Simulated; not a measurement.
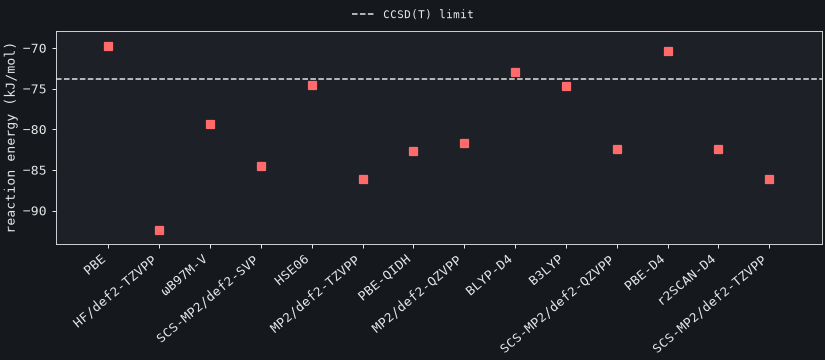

Electronic reaction energy of ZnGaH₂F ([F][Zn][GaH2]) + HCl (Cl) → GaH₂Cl ([Cl][GaH2]) + ZnHF ([F][ZnH]) (SMILES in brackets) at several levels (functionals in def2-TZVPP unless a basis is named), isolated molecules at PBE0-D4 triple-zeta geometries, minima by their frequencies, no zero-point or thermal terms. The line is frozen-core CCSD(T) at the basis limit (MP2 extrapolated from triple and quadruple zeta, plus CCSD(T) less MP2 in a smaller set). Choice of cores on heavy atoms: Zn/Cu 3s3p. PBE-QIDH holds a correlation term that converges slowly with the basis, so part of the distance to the limit is basis error. No dispersion term is added to PBE, HSE06, PBE-QIDH and B3LYP. The distance of SCS-MP2/def2-SVP, MP2/def2-TZVPP, MP2/def2-QZVPP, SCS-MP2/def2-QZVPP and SCS-MP2/def2-TZVPP to the limit includes basis error. The limit lies 7.3 kJ/mol from CCSD(T)/def2-TZVPP, so the line itself is uncertain by a part of that.

### What do zero-point energy and temperature add?

Zero-point change 1.7 kJ/mol; at 298.15 K and 1 bar the CCSD(T) limit plus thermal terms gives an enthalpy of reaction of −75.7 and a free energy of −74.4 kJ/mol (harmonic PBE0-D4 modes, ideal gas).

### What range do the values span, the line included?

From −92.3 kJ/mol (HF/def2-TZVPP) to −69.7 kJ/mol (PBE).

Caveats: no scalar relativity up to krypton; outer-core shells are correlated without core-valence functions, which makes the correlated values less sure.
